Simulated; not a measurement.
# Honeycomb GaP monolayer: how its atoms lie

Honeycomb GaP monolayer; a = 3.881 Å in the plane. The picture shows the structure after relaxing cell and atoms with PBE with D3(BJ) dispersion.

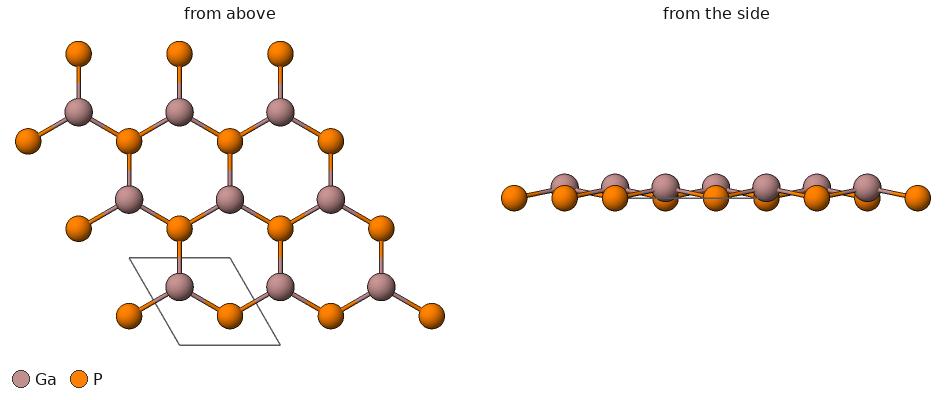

From bottom to top the planes hold P, Ga, and the layer measures 0.40 Å from the lowest to the highest nuclei. Around each Ga lie three P, in a flat triangle, 2.28 Å away.

Run time: 27 s on 2 threads of Arm Neoverse V1, shared host (cell relaxation, PBE-D3(BJ), GaP, 2 atoms, k-mesh 12×12×1, cutoff 420 eV).
